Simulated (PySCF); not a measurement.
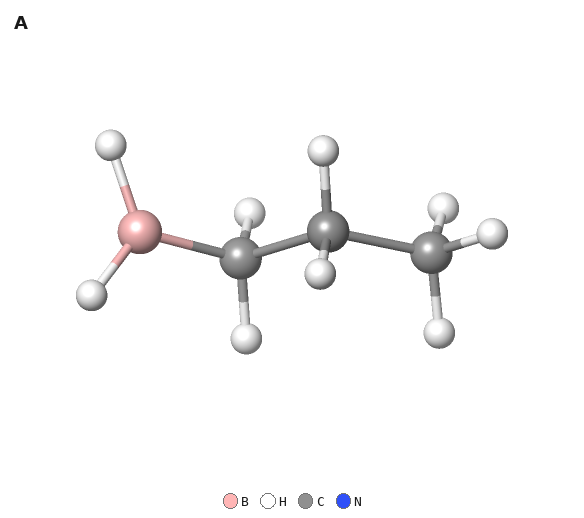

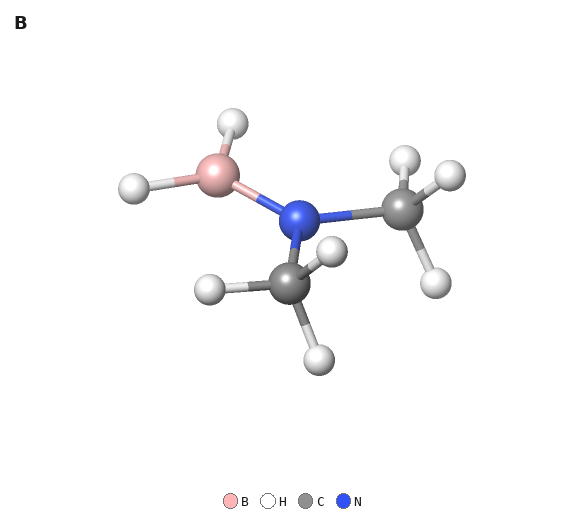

Two related species, optimised with PBE0-D3(BJ)/def2-SVP; properties computed with PySCF 2.14.0. Both: charge 0, singlet.

Identify both.

Answer. A is BH2(nPr) (BCCC), B is BH2(NMe2) (BN(C)C).

Compare them. With PBE0/pcSseg-1: dipole moment (D), HOMO–LUMO gap (eV), HOMO energy (Kohn–Sham orbital) (eV), shielding of B (ppm), Hirshfeld charge of B (e), IAO charge of B (e). With CAM-B3LYP/def2-SVPD: lowest vertical singlet excitation (eV), mean static polarisability (bohr³). With PBE0-D3(BJ)/def2-SVP: mean B–H length (Å).

| quantity | A | B |
| --- | --- | --- |
| dipole moment (D) | 0.77 | 2.12 |
| HOMO–LUMO gap (eV) | 7.45 | 7.71 |
| HOMO energy (Kohn–Sham orbital) (eV) | −8.75 | −7.43 |
| shielding of B (ppm) | 10.9 | 61.7 |
| Hirshfeld charge of B (e) | 0.17 | 0.08 |
| IAO charge of B (e) | 0.09 | −0.05 |
| lowest vertical singlet excitation (eV) | 5.68 | 6.99 |
| mean static polarisability (bohr³) | 53.8 | 50.8 |
| mean B–H length (Å) | 1.212 | 1.210 |

Each is one conformer, and no frequency run is at hand to confirm it as a minimum.

Wall time of the runs with 12 to 13 atoms in the input: PBE0/pcSseg-1 NMR shielding (2 runs), 9.4 to 11 s each; TDDFT CAM-B3LYP/def2-SVPD (2 runs), 15 to 19 s each; PBE0-D3(BJ)/def2-SVP geometry optimisation (2 runs), 18 s each. They ran on one thread of Arm Neoverse V1. Each time covers all that its run computed. The hosts were shared, so the times are rough.
